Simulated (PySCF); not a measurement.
## Geometry relaxation of C3H6ClFSi

The run: geometry relaxation of C3H6ClFSi. Method and program: PBE0-D3(BJ)/def2-SVP geometry optimisation, gas phase (PySCF 2.14.0).

It belongs to a series of runs on one base structure; here: H on Si replaced by F.

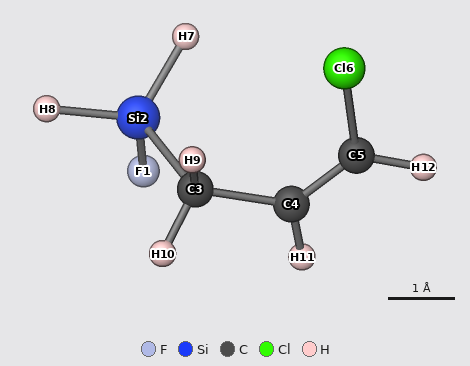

The structure as given in the input (ball-and-stick view, seen at a tilt; atoms are numbered from 1 in the order of the input). Bond lengths as drawn: C–C 1.30 to 1.53 Å, C–Cl 1.73 Å, C–H 1.08 to 1.10 Å, C–Si 1.89 Å, F–Si 1.63 Å and H–Si 1.44 to 1.45 Å.

## The input
```
{"job": {"xc": "PBE0", "basis": "def2-SVP", "d3": "d3bj", "grid": 1, "shake": 0.01, "kind": "geom"}, "charge": 0, "multiplicity": 1}
F     -1.888080    -1.748800    -0.232660
Si    -1.689980    -0.137350    -0.381080
C     -0.265800     0.312880     0.784240
C      1.033120    -0.384250     0.384740
C      1.927560     0.096440    -0.426170
Cl     1.830270     1.690110    -1.104610
H     -1.339320     0.071830    -1.776210
H     -2.919070     0.469430     0.061230
H     -0.088680     1.397920     0.790690
H     -0.510670     0.031540     1.823290
H      1.124360    -1.397060     0.764290
H      2.825970    -0.430960    -0.696790
```

The first line tells a small driver script what to run in PySCF; the rest is the geometry in Å.

Launched with:
```bash
OMP_NUM_THREADS=1 python <driver script> task.json out
```

## What the program printed
```
step   0  E = -966.59445908  max force = 0.056266
step   1  E = -966.59607047  max force = 0.016521
step   2  E = -966.59805313  max force = 0.010113
step   3  E = -966.59929306  max force = 0.009823
step   4  E = -966.59988601  max force = 0.004825
step   5  E = -966.59972276  max force = 0.007026
step   6  E = -966.60007664  max force = 0.001408
step   7  E = -966.60012598  max force = 0.000543
step   8  E = -966.60013083  max force = 0.000393
optimisation converged
```

## Trajectory as extended XYZ (Å, eV, eV/Å), 9 frames, from step=0 to step=8
```
12
Properties=species:S:1:pos:R:3:forces:R:3 step=0 energy=-26302.37495
F    -1.8881   -1.7488   -0.2327   -0.0724  -0.1094   0.0300
Si   -1.6900   -0.1373   -0.3811    1.0820  -0.8191   0.7436
C    -0.2658    0.3129    0.7842    0.8979  -0.2743  -0.1479
C     1.0331   -0.3842    0.3847   -2.8933  -0.2205   1.3849
C     1.9276    0.0964   -0.4262    1.2811   1.0263  -1.0437
Cl    1.8303    1.6901   -1.1046    0.0118  -0.0467  -0.0537
H    -1.3393    0.0718   -1.7762    0.0914   0.3465  -0.6132
H    -2.9191    0.4694    0.0612   -0.8531   0.5606   0.1536
H    -0.0887    1.3979    0.7907   -0.1577   0.1605  -0.1050
H    -0.5107    0.0315    1.8233   -0.2073  -0.0449  -0.1242
H     1.1244   -1.3971    0.7643    0.3498  -0.3211   0.0002
H     2.8260   -0.4310   -0.6968    0.4697  -0.2581  -0.2246
12
Properties=species:S:1:pos:R:3:forces:R:3 step=1 energy=-26302.41880
F    -2.3364   -1.0381    0.1167   -0.1863  -0.2810  -0.0544
Si   -1.6528    0.4343    0.1789   -0.2553  -0.0659  -0.5276
C     0.0486    0.1149    0.9013   -0.2624   0.4979   0.2910
C     0.8129   -0.7409   -0.0386    0.8495   0.0108   0.0509
C     1.7083   -0.2892   -0.9287   -0.3601   0.0019   0.2409
Cl    1.9817    1.3933   -1.2085    0.0404   0.0258   0.0024
H    -1.4999    0.9331   -1.2180    0.0530   0.0072   0.0232
H    -2.6649    1.3003    0.8558    0.3263   0.0596   0.3021
H     0.5625    1.0854    1.0592   -0.0634  -0.2235  -0.0092
H    -0.0638   -0.3883    1.8759   -0.0163   0.0616  -0.0090
H     0.7532   -1.8296    0.0729   -0.1454   0.0621  -0.0836
H     2.3514   -0.9367   -1.5154    0.0198  -0.1567  -0.2268
12
Properties=species:S:1:pos:R:3:forces:R:3 step=2 energy=-26302.47275
F    -2.3565   -1.0599    0.0722   -0.0475  -0.0181  -0.0423
Si   -1.6713    0.4171    0.1667   -0.1511  -0.1328  -0.3011
C     0.0303    0.1274    0.9111   -0.1020   0.2865  -0.1364
C     0.8322   -0.7029   -0.0310    0.5200  -0.2218   0.2861
C     1.7293   -0.2911   -0.9335   -0.1864   0.1085   0.0850
Cl    2.0561    1.3731   -1.2656   -0.0237   0.0393   0.0600
H    -1.5233    0.9545   -1.2159    0.0162  -0.0138   0.0295
H    -2.6344    1.2731    0.9195    0.2003   0.0190   0.1844
H     0.5207    1.1003    1.0890   -0.0257  -0.0160  -0.0034
H    -0.0878   -0.3876    1.8778    0.0070   0.0286  -0.0041
H     0.7619   -1.7896    0.0799   -0.1312  -0.0300  -0.0777
H     2.3436   -0.9758   -1.5186   -0.0758  -0.0494  -0.0801
12
Properties=species:S:1:pos:R:3:forces:R:3 step=3 energy=-26302.50649
F    -2.4087   -1.0543    0.0680    0.0753   0.2170  -0.0108
Si   -1.6647    0.4022    0.1290    0.0035  -0.1571   0.0219
C     0.0346    0.1238    0.8908   -0.2312  -0.2998  -0.2060
C     0.8437   -0.7444   -0.0167    0.1972   0.0893   0.5051
C     1.7184   -0.2886   -0.9113    0.1474  -0.0528  -0.2771
Cl    1.9641    1.4029   -1.1749    0.0964   0.0104  -0.0852
H    -1.5253    0.9164   -1.2614   -0.0326  -0.0255   0.0199
H    -2.5116    1.3100    0.9529   -0.0066  -0.0033   0.0286
H     0.5280    1.0943    1.0409    0.0000   0.1039   0.0062
H    -0.0949   -0.3562    1.8727   -0.0400   0.0078   0.0479
H     0.7721   -1.8308    0.0938   -0.1015  -0.0012  -0.0669
H     2.3450   -0.9369   -1.5325   -0.1080   0.1113   0.0164
12
Properties=species:S:1:pos:R:3:forces:R:3 step=4 energy=-26302.52263
F    -2.4120   -1.0570    0.0411    0.0240   0.0796   0.0017
Si   -1.6664    0.3924    0.1251    0.0136  -0.0564   0.0655
C     0.0261    0.1222    0.8978   -0.0276  -0.1742  -0.0950
C     0.8682   -0.7308    0.0103    0.0587   0.2481   0.1791
C     1.7257   -0.2777   -0.9065    0.1159  -0.1743  -0.2272
Cl    2.0322    1.3961   -1.2228   -0.0980  -0.0503   0.1019
H    -1.5352    0.9212   -1.2582   -0.0119   0.0090  -0.0078
H    -2.5008    1.2869    0.9766   -0.0277   0.0016  -0.0063
H     0.4974    1.1053    1.0573   -0.0189   0.0446   0.0028
H    -0.1151   -0.3577    1.8792   -0.0244   0.0457   0.0384
H     0.7765   -1.8183    0.1006   -0.0275   0.0232  -0.0632
H     2.3040   -0.9442   -1.5489    0.0238   0.0034   0.0102
12
Properties=species:S:1:pos:R:3:forces:R:3 step=5 energy=-26302.51818
F    -2.4100   -1.0518    0.0275   -0.0430  -0.0872   0.0064
Si   -1.6653    0.3914    0.1258    0.0059   0.0509   0.0066
C     0.0261    0.1247    0.8956    0.2010   0.0806  -0.0398
C     0.8938   -0.7141    0.0222   -0.0333  -0.3613  -0.1461
C     1.7472   -0.3025   -0.9216   -0.3099   0.2969   0.3256
Cl    2.0201    1.3822   -1.1995    0.1157   0.0841  -0.1504
H    -1.5472    0.9308   -1.2537    0.0087   0.0306  -0.0166
H    -2.5028    1.2731    0.9893    0.0100   0.0022  -0.0071
H     0.4766    1.1202    1.0592   -0.0370  -0.0346   0.0028
H    -0.1227   -0.3491    1.8802    0.0192   0.0247  -0.0113
H     0.7757   -1.7997    0.1028   -0.0038  -0.0381   0.0186
H     2.3092   -0.9666   -1.5766    0.0666  -0.0488   0.0112
12
Properties=species:S:1:pos:R:3:forces:R:3 step=6 energy=-26302.52781
F    -2.4158   -1.0510    0.0335   -0.0133  -0.0258   0.0059
Si   -1.6634    0.3909    0.1244    0.0015   0.0071   0.0131
C     0.0281    0.1197    0.8950    0.0712  -0.0153   0.0091
C     0.8893   -0.7269    0.0235   -0.0654  -0.0410  -0.0724
C     1.7359   -0.2902   -0.9129   -0.0458   0.0481   0.0449
Cl    2.0197    1.3912   -1.2069    0.0070   0.0026  -0.0256
H    -1.5413    0.9252   -1.2578    0.0036   0.0169  -0.0035
H    -2.4960    1.2812    0.9835    0.0018   0.0024  -0.0064
H     0.4831    1.1125    1.0540   -0.0140  -0.0041   0.0001
H    -0.1215   -0.3482    1.8818    0.0053   0.0225   0.0086
H     0.7777   -1.8136    0.0998    0.0084  -0.0012   0.0042
H     2.3049   -0.9523   -1.5665    0.0396  -0.0124   0.0220
12
Properties=species:S:1:pos:R:3:forces:R:3 step=7 energy=-26302.52916
F    -2.4226   -1.0504    0.0389    0.0031   0.0105   0.0017
Si   -1.6682    0.3918    0.1276   -0.0012  -0.0085   0.0120
C     0.0267    0.1178    0.8910    0.0022  -0.0189  -0.0279
C     0.8823   -0.7286    0.0140   -0.0074  -0.0042   0.0109
C     1.7372   -0.2889   -0.9129    0.0152   0.0047   0.0001
Cl    2.0207    1.3909   -1.2154   -0.0056  -0.0040   0.0036
H    -1.5481    0.9304   -1.2537   -0.0020   0.0027   0.0018
H    -2.4973    1.2835    0.9882   -0.0024   0.0007  -0.0004
H     0.4834    1.1094    1.0488   -0.0043   0.0112  -0.0071
H    -0.1185   -0.3492    1.8787    0.0068   0.0062   0.0039
H     0.7779   -1.8156    0.0938    0.0026  -0.0009   0.0015
H     2.3272   -0.9524   -1.5474   -0.0068   0.0006  -0.0002
12
Properties=species:S:1:pos:R:3:forces:R:3 step=8 energy=-26302.52929
F    -2.4274   -1.0499    0.0425    0.0020   0.0071   0.0017
Si   -1.6707    0.3912    0.1284    0.0016  -0.0078   0.0103
C     0.0263    0.1172    0.8871   -0.0067  -0.0146  -0.0129
C     0.8824   -0.7303    0.0120   -0.0033   0.0081   0.0075
C     1.7398   -0.2892   -0.9119    0.0202  -0.0029   0.0028
Cl    2.0265    1.3911   -1.2079   -0.0072  -0.0036  -0.0049
H    -1.5547    0.9295   -1.2534   -0.0009   0.0016   0.0005
H    -2.4966    1.2843    0.9907    0.0000  -0.0003   0.0005
H     0.4820    1.1100    1.0413   -0.0026   0.0072  -0.0062
H    -0.1165   -0.3466    1.8767    0.0047   0.0044   0.0050
H     0.7786   -1.8174    0.0922   -0.0038  -0.0003  -0.0038
H     2.3310   -0.9516   -1.5462   -0.0041   0.0010  -0.0007
```

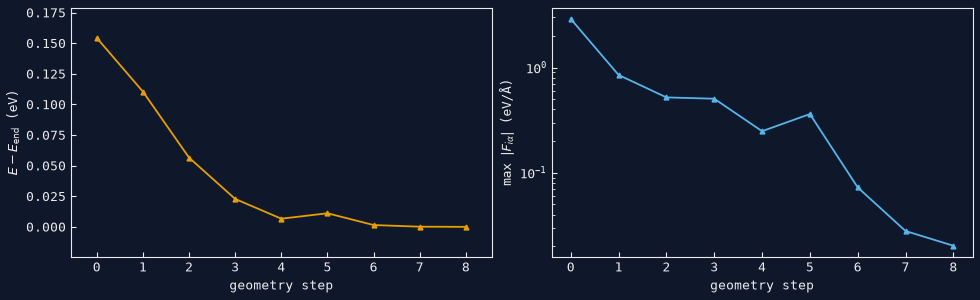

Progress of the relaxation, step by step (steps are counted from 0).

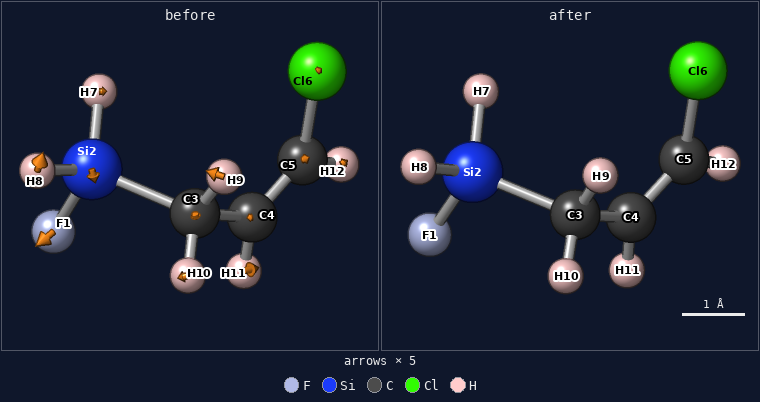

Before (left) and after (right) the relaxation, at one scale (ball-and-stick view, seen at a tilt). The orange arrows give the displacements, magnified 5 times. Over 8 geometry steps the energy falls by 0.154 eV. The largest force component goes from 2.9 to 0.02 eV/Å. The largest move after the best rigid fit is that of F1, 0.084 Å. Largest moves by element: F 0.084 Å, H 0.081 Å, Si 0.053 Å, C 0.031 Å, Cl 0.020 Å. Among the contacts that change: Si2–H8 1.440 → 1.491 Å, C3–C4 1.527 → 1.489 Å, C4–C5 1.299 → 1.335 Å, Si2–H7 1.454 → 1.487 Å. Among the angles that change: H7–Si2–H8 116.1° → 111.3°, C5–C4–H11 120.4° → 116.1°, C3–C4–H11 113.9° → 117.9°. (Atoms are counted from 1 in the order of the input.)

## Results in brief

```json
{"quantity": "outcome", "value": "converged"}
{"quantity": "total energy", "value": "−966.600131 hartree"}
{"quantity": "dipole moment", "value": "1.01 D"}
{"quantity": "point group", "value": "C1"}
{"quantity": "hardware", "value": "1 CPU thread, shared host"}
{"quantity": "wall time", "value": "40 s"}
{"quantity": "peak memory", "value": "0.52 GiB"}
```

Hardware: one thread of AMD EPYC 7R43. The machine was shared with other jobs.
